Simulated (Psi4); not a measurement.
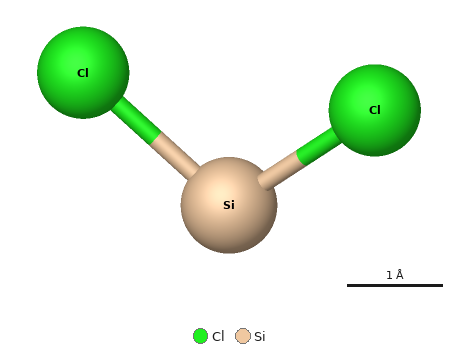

**Figure 1.** The input geometry (ball-and-stick view, seen at a tilt). Bond lengths as drawn: Cl–Si 2.08 Å.

**Excited-state calculation, with input and output: SiCl2 (part 1 of 2)**

System: SiCl2.
Method: TDHF/cc-pwCVDZ, RHF (Psi4 1.11).

The geometry comes from this level: PBE0-D4/def2-TZVP.

## Log
```
Psi4 1.11 release

   => Loading Basis Set <=

    Name: CC-PWCVDZ
    Role: ORBITAL
    Keyword: BASIS

         ---------------------------------------------------------
                                   SCF
                              RHF Reference
                        1 Threads,   1525 MiB Core
         ---------------------------------------------------------

  ==> Geometry <==

    Molecular point group: c1
    Full point group: Cs

    Geometry (in Angstrom), charge = 0, multiplicity = 1:

       Center              X                  Y                   Z               Mass
    ------------   -----------------  -----------------  -----------------  -----------------
         CL          -0.727549902506     1.480633236086     0.000000000000    34.968852682000
         SI          -0.727549902506    -0.596654763914     0.000000000000    27.976926534650
         CL           1.309628198233    -1.003277955135     0.000000000000    34.968852682000

  Running in c1 symmetry.

  Rotational constants: A =      0.48614  B =      0.09343  C =      0.07837 [cm^-1]
  Rotational constants: A =  14573.97017  B =   2800.85049  C =   2349.34865 [MHz]
  Nuclear repulsion =  168.862010286718430

  Charge       = 0
  Multiplicity = 1
  Electrons    = 48
  Nalpha       = 24
  Nbeta        = 24

  ==> Algorithm <==

  SCF Algorithm Type is DF.
  DIIS enabled.
  MOM disabled.
  Fractional occupation disabled.
  Guess Type is SAD.
  Energy threshold   = 1.00e-06
  Density threshold  = 1.00e-04
  Integral threshold = 1.00e-12

  ==> Primary Basis <==

  Basis Set: CC-PWCVDZ
    Blend: CC-PWCVDZ
    Number of shells: 33
    Number of basis functions: 81
    Number of Cartesian functions: 87
    Spherical Harmonics?: true
    Max angular momentum: 2

   => Loading Basis Set <=

    Name: (CC-PWCVDZ AUX)
    Role: JKFIT
    Keyword: DF_BASIS_SCF

  ==> Integral Setup <==

  DFHelper Memory: AOs need 0.018 GiB; user supplied 1.118 GiB.
  SCF_SUBTYPE=INCORE selected. In-core MEM_DF algorithm will be used.
  Using in-core AOs.

  ==> MemDFJK: Density-Fitted J/K Matrices <==

    J tasked:                   Yes
    K tasked:                   Yes
    wK tasked:                   No
    Memory [MiB]:              1144
    Algorithm:                 Core
    Schwarz Cutoff:           1E-12
    Mask sparsity (%):       2.8045
    Fitting Condition:        1E-10

   => Auxiliary Basis Set <=

  Basis Set: (CC-PWCVDZ AUX)
    Blend: CC-PVDZ-JKFIT
    Number of shells: 108
    Number of basis functions: 336
    Number of Cartesian functions: 390
    Spherical Harmonics?: true
    Max angular momentum: 3

  Minimum eigenvalue in the overlap matrix is 1.8194691118E-02.
  Reciprocal condition number of the overlap matrix is 5.8538353447E-03.
    Using symmetric orthogonalization.

  ==> Pre-Iterations <==

  SCF Guess: Superposition of Atomic Densities via on-the-fly atomic UHF (no occupation information).

   -------------------------
    Irrep   Nso     Nmo
   -------------------------
     A         81      81
   -------------------------
    Total      81      81
   -------------------------

  ==> Iterations <==

                           Total Energy        Delta E     RMS |[F,P]|

   @DF-RHF iter SAD: -1207.56511956647023   -1.20757e+03   0.00000e+00
   @DF-RHF iter   1: -1207.98728877308827   -4.22169e-01   3.44257e-03 ADIIS/DIIS
   @DF-RHF iter   2: -1208.00819805192100   -2.09093e-02   1.34367e-03 ADIIS/DIIS
   @DF-RHF iter   3: -1208.01239170477493   -4.19365e-03   2.13632e-04 ADIIS/DIIS
   @DF-RHF iter   4: -1208.01264524315070   -2.53538e-04   6.63288e-05 DIIS
   @DF-RHF iter   5: -1208.01269532864490   -5.00855e-05   1.83510e-05 DIIS
   @DF-RHF iter   6: -1208.01269950242681   -4.17378e-06   4.83434e-06 DIIS
   @DF-RHF iter   7: -1208.01269976954882   -2.67122e-07   1.50744e-06 DIIS
  Energy and wave function converged.

  ==> Post-Iterations <==

    Orbital Energies [Eh]
    ---------------------

    Doubly Occupied:

       1A   -104.841160     2A   -104.841147     3A    -68.885653
       4A    -10.567753     5A    -10.567739     6A     -8.034302
       7A     -8.034288     8A     -8.032553     9A     -8.032539
      10A     -8.032222    11A     -8.032208    12A     -6.225332
      13A     -4.326705    14A     -4.325494    15A     -4.325280
      16A     -1.126098    17A     -1.093992    18A     -0.676077
      19A     -0.551834    20A     -0.519196    21A     -0.505851
      22A     -0.472495    23A     -0.456918    24A     -0.375728

    Virtual:

      25A      0.011279    26A      0.124500    27A      0.149756
      28A      0.331594    29A      0.407236    30A      0.407254
      31A      0.415455    32A      0.462311    33A      0.483589
      34A      0.500747    35A      0.546938    36A      0.547940
      37A      0.724721    38A      0.763763    39A      0.765272
      40A      0.791576    41A      0.794966    42A      0.857378
      43A      0.888955    44A      0.890590    45A      0.893459
      46A      0.910677    47A      0.963020    48A      0.997695
      49A      1.012938    50A      1.026401    51A      1.036510
      52A      1.112822    53A      1.416743    54A      1.434810
      55A      3.972126    56A      3.973148    57A      3.997438
      58A      4.006555    59A      4.063492    60A      4.179066
      61A      4.305816    62A      4.411597    63A      5.821507
      64A      5.822247    65A      5.823674    66A      5.824242
      67A      5.828821    68A      5.854246    69A      5.864441
      70A      5.900968    71A      5.971889    72A      6.074344
      73A      9.435639    74A      9.456046    75A      9.460970
      76A      9.475370    77A      9.501640    78A      9.589541
      79A     10.349761    80A     18.707891    81A     18.754260

    Final Occupation by Irrep:
              A
    DOCC [    24 ]
    NA   [    24 ]
    NB   [    24 ]

  @DF-RHF Final Energy: -1208.01269976954882

   => Energetics <=

    Nuclear Repulsion Energy =            168.8620102867184301
    One-Electron Energy =               -2007.9840189754966104
    Two-Electron Energy =                 631.1093089192293064
    Total Energy =                      -1208.0126997695488171

Computation Completed

Properties will be evaluated at   0.000000,   0.000000,   0.000000 [a0]

Properties computed using the SCF density matrix

 Multipole Moments:

 ------------------------------------------------------------------------------------
     Multipole            Electronic (a.u.)      Nuclear  (a.u.)        Total (a.u.)
 ------------------------------------------------------------------------------------

 L = 1.  Multiply by 2.5417464519 to convert [e a0] to [Debye]
 Dipole X            :          0.1603542           -0.5487153           -0.3883611
 Dipole Y            :          0.1317301           -0.4499947           -0.3182646
 Dipole Z            :          0.0000000            0.0000000            0.0000000
 Magnitude           :                                                    0.5021122

 ------------------------------------------------------------------------------------

	total time  =          1 seconds =       0.02 minutes

******************************************************************************************
**********                               WARNING                                **********
**********       The names of excited state variables changed between 1.5       **********
**********     and 1.6. For a quick solution, remove the symmetry specifier     **********
**********   from the variable name. For full details, see 'Notes on Psivars'   **********
**********                        in the documentation.                         **********
******************************************************************************************

         ---------------------------------------------------------
                         TDSCF excitation energies
         ---------------------------------------------------------

  ==> Options <==

     Residual threshold  : 1.0000e-04
     Initial guess       : denominators
     Reference           : RHF
     Solver type         : RPA (Hamiltonian)

  ==> Requested Excitations <==

      3 singlet states with A symmetry

  ==> Seeking the lowest 3 singlet states with A symmetry

                        Generalized Hamiltonian Solver

  ==> Options <==

    Max number of iterations        = 60
    Eigenvector tolerance           = 1.0000e-04
    Max number of expansion vectors = 600

  => Iterations <=
                              Max[D[value]]     Max[|R|]   # vectors
  HamiltonianSolver iter   1:   2.76626e-01  2.75228e-01     12
  HamiltonianSolver iter   2:   1.50798e-02  7.33436e-02     18
  HamiltonianSolver iter   3:   7.83442e-04  2.40699e-02     24
  HamiltonianSolver iter   4:   5.04380e-05  6.73505e-03     30
  HamiltonianSolver iter   5:   3.71577e-06  1.60705e-03     36
  HamiltonianSolver iter   6:   2.27291e-07  2.87978e-04     42
  HamiltonianSolver iter   7:   5.32524e-09  8.79262e-05     46      Converged

******************************************************************************************
**********                               WARNING                                **********
**********  Length-gauge rotatory strengths are **NOT** gauge-origin invariant  **********
******************************************************************************************

                                    Excitation Energy         Total Energy        Oscillator Strength             Rotatory Strength
     #   Sym: GS->ES (Trans)        au              eV              au          au (length)    au (velocity)    au (length)    au (velocity)
    ---- -------------------- --------------- --------------- --------------- --------------- --------------- --------------- ---------------
     1        A->A (1 A)       0.14925         4.06132        -1207.86345      0.0559          0.0761         -0.0000         -0.0000
     2        A->A (1 A)       0.24095         6.55660        -1207.77175      0.0000          0.0000          0.0000         -0.0000
     3        A->A (1 A)       0.26346         7.16906        -1207.74924      0.0321          0.0416          0.0000          0.0000

Contributing excitations and de-excitations
Only contributions with abs(coeff) > 1.00e-01 will be printed:

Excited State    1 (1 A):   0.14925 au   305.28 nm f = 0.0559
  Sums of squares: Xssq =  1.014832e+00; Yssq =  1.483168e-02; Xssq - Yssq =  1.000000e+00
     24a  ->  25a    -0.996368 (99.275%)
     24a  ->  31a    -0.100038 ( 1.001%)

Excited State    2 (1 A):   0.24095 au   189.10 nm f = 0.0000
  Sums of squares: Xssq =  1.001342e+00; Yssq =  1.341855e-03; Xssq - Yssq =  1.000000e+00
     23a  ->  25a     0.989251 (97.862%)

Excited State    3 (1 A):   0.26346 au   172.94 nm f = 0.0321
  Sums of squares: Xssq =  1.003072e+00; Yssq =  3.072026e-03; Xssq - Yssq =  1.000000e+00
     22a  ->  25a     0.745583 (55.589%)
     24a  ->  26a    -0.651305 (42.420%)

******************************************************************************************
**********                               WARNING                                **********
**********       The names of excited state variables changed between 1.5       **********
**********     and 1.6. For a quick solution, remove the symmetry specifier     **********
**********   from the variable name. For full details, see 'Notes on Psivars'   **********
**********                        in the documentation.                         **********
******************************************************************************************

  Variable Map:
  ----------------------------------------------------------------------------
  "CURRENT ENERGY"                                                  =>   -1208.012699769549
  "CURRENT REFERENCE ENERGY"                                        =>   -1208.012699769549
  "DD SOLVATION ENERGY"                                             =>       0.000000000000
  "HF KINETIC ENERGY"                                               =>    1208.031459561248
  "HF POTENTIAL ENERGY"                                             =>   -2416.044159330797
  "HF TOTAL ENERGY"                                                 =>   -1208.012699769549
  "HF VIRIAL RATIO"                                                 =>       1.999984470776
  "NUCLEAR REPULSION ENERGY"                                        =>     168.862010286718
  "ONE-ELECTRON ENERGY"                                             =>   -2007.984018975497
  "PCM POLARIZATION ENERGY"                                         =>       0.000000000000
  "PE ENERGY"                                                       =>       0.000000000000
  "SCF ITERATION ENERGY"                                            =>   -1208.012699769549
  "SCF ITERATIONS"                                                  =>       7.000000000000
  "SCF TOTAL ENERGY"                                                =>   -1208.012699769549
  "TD-HF ROOT 0 (A) -> ROOT 1 (A) EXCITATION ENERGY"                =>       0.149250767866
  "TD-HF ROOT 0 (A) -> ROOT 1 (A) OSCILLATOR STRENGTH (LEN)"        =>       0.055891733921
  "TD-HF ROOT 0 (A) -> ROOT 1 (A) OSCILLATOR STRENGTH (VEL)"        =>       0.076090512007
  "TD-HF ROOT 0 (A) -> ROOT 1 (A) ROTATORY STRENGTH (LEN)"          =>      -0.000000000183
  "TD-HF ROOT 0 (A) -> ROOT 1 (A) ROTATORY STRENGTH (VEL)"          =>      -0.000000000521
  "TD-HF ROOT 0 (A) -> ROOT 2 (A) EXCITATION ENERGY"                =>       0.240950505683
  "TD-HF ROOT 0 (A) -> ROOT 2 (A) OSCILLATOR STRENGTH (LEN)"        =>       0.000000000017
  "TD-HF ROOT 0 (A) -> ROOT 2 (A) OSCILLATOR STRENGTH (VEL)"        =>       0.000000000022
  "TD-HF ROOT 0 (A) -> ROOT 2 (A) ROTATORY STRENGTH (LEN)"          =>       0.000000000085
  "TD-HF ROOT 0 (A) -> ROOT 2 (A) ROTATORY STRENGTH (VEL)"          =>      -0.000000000141
  "TD-HF ROOT 0 (A) -> ROOT 3 (A) EXCITATION ENERGY"                =>       0.263458263876
  "TD-HF ROOT 0 (A) -> ROOT 3 (A) OSCILLATOR STRENGTH (LEN)"        =>       0.032096561289
  "TD-HF ROOT 0 (A) -> ROOT 3 (A) OSCILLATOR STRENGTH (VEL)"        =>       0.041607709147
  "TD-HF ROOT 0 (A) -> ROOT 3 (A) ROTATORY STRENGTH (LEN)"          =>       0.000000000039
  "TD-HF ROOT 0 (A) -> ROOT 3 (A) ROTATORY STRENGTH (VEL)"          =>       0.000000000036
  "TD-HF ROOT 0 (IN A) -> ROOT 1 (IN A) EXCITATION ENERGY"          =>       0.149250767866
  "TD-HF ROOT 0 (IN A) -> ROOT 1 (IN A) OSCILLATOR STRENGTH (LEN)"  =>       0.055891733921
  "TD-HF ROOT 0 (IN A) -> ROOT 1 (IN A) OSCILLATOR STRENGTH (VEL)"  =>       0.076090512007
  "TD-HF ROOT 0 (IN A) -> ROOT 1 (IN A) ROTATORY STRENGTH (LEN)"    =>      -0.000000000183
  "TD-HF ROOT 0 (IN A) -> ROOT 1 (IN A) ROTATORY STRENGTH (VEL)"    =>      -0.000000000521
  "TD-HF ROOT 0 (IN A) -> ROOT 2 (IN A) EXCITATION ENERGY"          =>       0.240950505683
  "TD-HF ROOT 0 (IN A) -> ROOT 2 (IN A) OSCILLATOR STRENGTH (LEN)"  =>       0.000000000017
  "TD-HF ROOT 0 (IN A) -> ROOT 2 (IN A) OSCILLATOR STRENGTH (VEL)"  =>       0.000000000022
  "TD-HF ROOT 0 (IN A) -> ROOT 2 (IN A) ROTATORY STRENGTH (LEN)"    =>       0.000000000085
  "TD-HF ROOT 0 (IN A) -> ROOT 2 (IN A) ROTATORY STRENGTH (VEL)"    =>      -0.000000000141
  "TD-HF ROOT 0 (IN A) -> ROOT 3 (IN A) EXCITATION ENERGY"          =>       0.263458263876
  "TD-HF ROOT 0 (IN A) -> ROOT 3 (IN A) OSCILLATOR STRENGTH (LEN)"  =>       0.032096561289
  "TD-HF ROOT 0 (IN A) -> ROOT 3 (IN A) OSCILLATOR STRENGTH (VEL)"  =>       0.041607709147
  "TD-HF ROOT 0 (IN A) -> ROOT 3 (IN A) ROTATORY STRENGTH (LEN)"    =>       0.000000000039
```

Time and hardware: the Psi4 run behind this (3 atoms in its input) needed 2.4 s on one thread of Intel Xeon Platinum 8581C (Emerald Rapids). Command: `psi4 -n 1 input.inp input.out`. The host was shared with other jobs.
